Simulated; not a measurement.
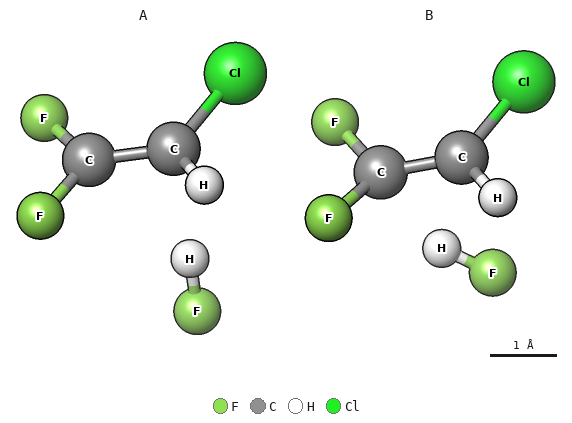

Two geometries of C$_{2}$H$_{2}$ClF$_{3}$ (started from a transition state, displaced along its imaginary mode), drawn at one scale. One is the start of a relaxation, the other its converged end. A ball-and-stick model, seen at a tilt.

Level of theory: RKS PBE0-D4/def2-TZVP. Set-up: force threshold 0.005 eV/Å; at most 200 steps.

**Which of the two is the end point?**

Structure A is the relaxed one. Over 17 accepted moves (20 points after the start) the energy falls by 28.2 kcal/mol. Largest force component: 4.2 eV/Å at the start, 0.0027 eV/Å at the end. The line search rejected the trial steps at points 7, 12, 14 of the run, counted from 0. The atom that moves furthest after the best rigid fit is an F atom (0.74 Å). Largest moves by element: F 0.74 Å, H 0.56 Å, C 0.26 Å, Cl 0.14 Å. Among the contacts that change: F–H 0.874 → 0.927 Å, C–C 1.295 → 1.327 Å, C–F 1.337 → 1.306 Å, C–H 1.107 → 1.080 Å. Among the angles between lasting bonds that change: H–C–Cl 113.7° → 117.7°, H–C–C 122.8° → 119.9°, C–C–F 120.8° → 123.0°.

Timing: the PBE0-D4/def2-TZVP run behind this (8 atoms in its input) needed 58 s of wall time on 4 threads (processor not recorded). The program was a development build.
